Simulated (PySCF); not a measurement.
**BNH4 (SMILES BN) at MP2/STO-6G**

Aim: the vertical singlet–triplet gap of BNH4 at MP2/STO-6G, from 2 runs. Input form: a Python script.

Program for the calculation: PySCF 2.14.0.

5 further runs of the same task are left out: 5 set aside as unsound or not needed.

## (1) The structure to begin with

BNH4 has 6 atoms, charge 0, and is taken as a singlet. As SMILES, `BN`. Geometry: relaxed at PBE0-D4/def2-TZVP.

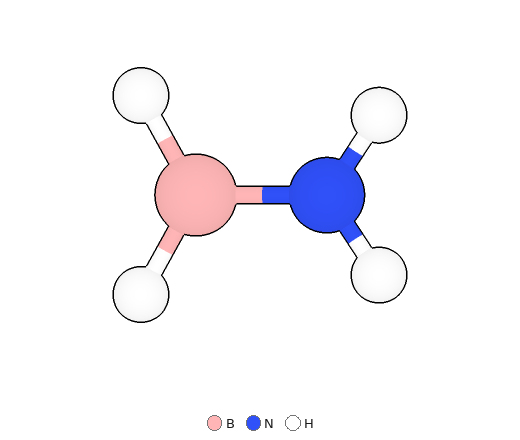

The structure, seen from a chosen angle (boron pink, nitrogen blue, hydrogen white).

## (2) A single-point energy at MP2/STO-6G

input.py reads:

```python
# BN
from pyscf import gto, mp

mol = gto.M(
    atom='''
B     -0.128200    -0.679600    -0.025600
N      0.146100     0.677400     0.010800
H      0.225800    -1.368000     0.887500
H     -0.712000    -1.128700    -0.969200
H     -0.121600     1.313700    -0.720800
H      0.632000     1.121400     0.771300
''',
    max_memory=1860,
    verbose=3,
    basis='sto-6g',
)

calc0 = mol.RHF()
calc0.conv_tol = 1e-10
calc0.kernel()
if not calc0.converged:
    calc0 = calc0.newton().run(calc0.mo_coeff, calc0.mo_occ)

pt = mp.MP2(calc0, frozen=2).run()
etot = pt.e_tot
print('E = %.10f Eh' % etot)
```

Started as:

```sh
$ OMP_NUM_THREADS=1 python input.py
```

What it wrote:

```text
converged SCF energy = -81.2513589208123
E(RMP2) = -81.3430107339653  E_corr = -0.091651813153026
E(SCS-RMP2) = -81.3514474638923  E_corr = -0.100088543080027
E = -81.3430107340 Eh
```

Wall time 0.52 s (1 thread of Intel Xeon 6975P-C (Granite Rapids), shared host); peak memory 0.12 GiB.

## (3) The triplet, same level

geometry.xyz reads:

```xyz
6
BH4N
B     -0.128200    -0.679600    -0.025600
N      0.146100     0.677400     0.010800
H      0.225800    -1.368000     0.887500
H     -0.712000    -1.128700    -0.969200
H     -0.121600     1.313700    -0.720800
H      0.632000     1.121400     0.771300
```

run.py reads:

```python
from pyscf import gto, scf, mp

mol = gto.M(
    atom='geometry.xyz',
    spin=2,
    max_memory=1860,
    basis='sto-6g',
    verbose=3,
)

hf = scf.UHF(mol)
hf.conv_tol = 1e-10
hf.kernel()
if not hf.converged:
    hf = hf.newton().run(hf.mo_coeff, hf.mo_occ)

pt = mp.MP2(hf, frozen=2).run()
e_final = pt.e_tot
print('E(%s) = %.9f' % ('MP2', e_final))
```

Started as:

```sh
$ OMP_NUM_THREADS=1 python run.py
```

What it wrote:

```text
WARN: HOMO 0.20832872431333 >= LUMO -0.285259590842765

converged SCF energy = -81.0080157792913  <S^2> = 2.0215167  2S+1 = 3.0143103
E(UMP2) = -81.0717959497866  E_corr = -0.0637801704953065
E(SCS-UMP2) = -81.0805917101728  E_corr = -0.0725759308814503
E(MP2) = -81.071795950
```

Wall time 0.52 s (1 thread of Intel Xeon 6975P-C (Granite Rapids), shared host); peak memory 0.12 GiB.

## (4) What came out

Level: MP2/STO-6G, 2 core orbitals frozen.

| quantity | value |
| --- | --- |
| singlet: total energy | -81.34301 Eh |
| singlet: dipole moment (Hartree–Fock density) | 1.72 D |
| singlet: HOMO energy (Hartree–Fock orbitals) | -10.38 eV |
| singlet: LUMO energy (Hartree–Fock orbitals) | 8.99 eV |
| singlet: HOMO–LUMO gap (Hartree–Fock orbitals) | 19.37 eV |
| singlet: correlation energy (2 core orbitals frozen) | -91.7 mEh |
| triplet: total energy | -81.07180 Eh |
| triplet: dipole moment (Hartree–Fock density) | 6.06 D |
| triplet: HOMO energy (Hartree–Fock orbitals) (highest over α and β) | -2.66 eV |
| triplet: LUMO energy (Hartree–Fock orbitals) (lowest over α and β) | 3.10 eV |
| triplet: correlation energy (2 core orbitals frozen) | -63.8 mEh |
| triplet: ⟨S²⟩ of the reference determinant | 2.022 |
| vertical energy of the triplet above the singlet | 7.380 eV |

What this shows: At this shape the triplet lies 7.38 eV (170 kcal/mol) above the singlet. In a minimal basis such a difference can be off by several eV, whatever the method. Mulliken charges (singlet) of the mean-field density run from -0.51 on N2 to +0.30 on B1; they depend strongly on the basis.
